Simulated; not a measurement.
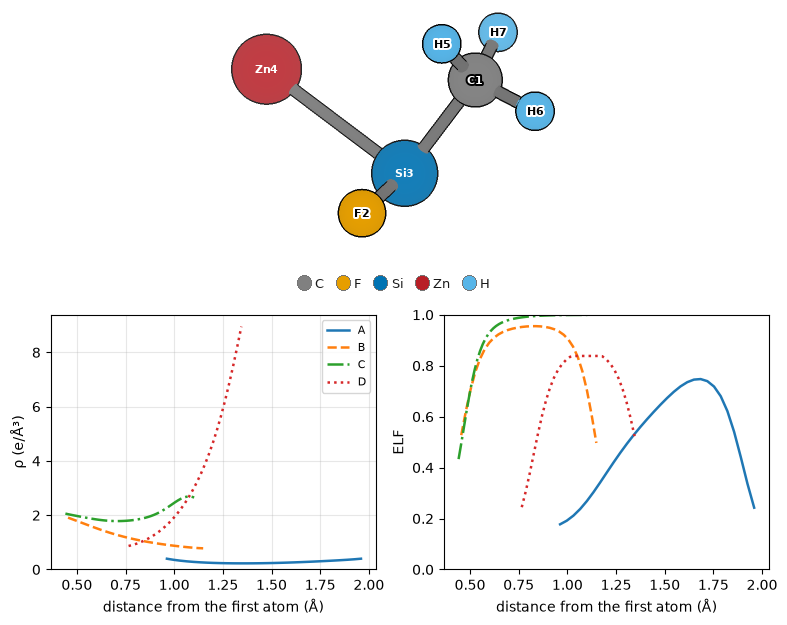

Figure. CH3FSiZn. Electron density and electron localisation function along straight lines between neighbouring atoms. The curves leave out the atomic cores. The structure is drawn too.

Geometry: B3LYP-D3(BJ)/def2-SVP.

Method: isolated molecule in a Gaussian basis; Kohn-Sham density functional theory, functional PBE0.

```yaml
atoms:
  - { symbol: C, position_ang: [-0.6091, -0.4505, 0.6534] }
  - { symbol: F, position_ang: [0.2168, -0.9998, -1.8757] }
  - { symbol: Si, position_ang: [0.7973, -1.2755, -0.3502] }
  - { symbol: Zn, position_ang: [2.6231, 0.7695, -0.1315] }
  - { symbol: H, position_ang: [-0.9613, 0.4969, 0.2128] }
  - { symbol: H, position_ang: [-1.4685, -1.1485, 0.6457] }
  - { symbol: H, position_ang: [-0.3314, -0.2813, 1.7072] }
```

> Which curve belongs to which contact (C–H, C–Si, Si–F and Zn–Si)? The first atom named is at distance zero.

Curve A: Zn–Si (2.75 Å): the density is about 0.23 e/Å³ at the midpoint; the ELF peaks at about 0.75 in the valence shell of Si, 1.1 Å from its nucleus, and is about 0.55 at the midpoint. Curve B: C–Si (1.91 Å): ρ is about 0.91 e/Å³ halfway; the ELF peaks at about 0.95 between the atoms; a shared electron pair. Curve C: C–H (1.10 Å): the density is about 1.9 e/Å³ at the midpoint; the ELF climbs to about 1 towards the hydrogen, as it does in any bond to H (an ordinary covalent bond to hydrogen). Curve D: Si–F (1.66 Å): the density is about 1 e/Å³ at the midpoint; the ELF peaks at about 0.85 in the valence shell of F, 0.6 Å from its nucleus, and is about 0.45 at the midpoint.

Time and hardware: the run behind this (7 atoms in its input) took 2.6 s of wall time on 2 threads of AMD EPYC 9B45 (Zen 5). Launch command: `dft run input.yaml --threads 2 --pin off --max-ram 4350MiB --events-out events.jsonl --progress --plain --runs-dir runs`. The host was shared with other jobs. The program was a development build.
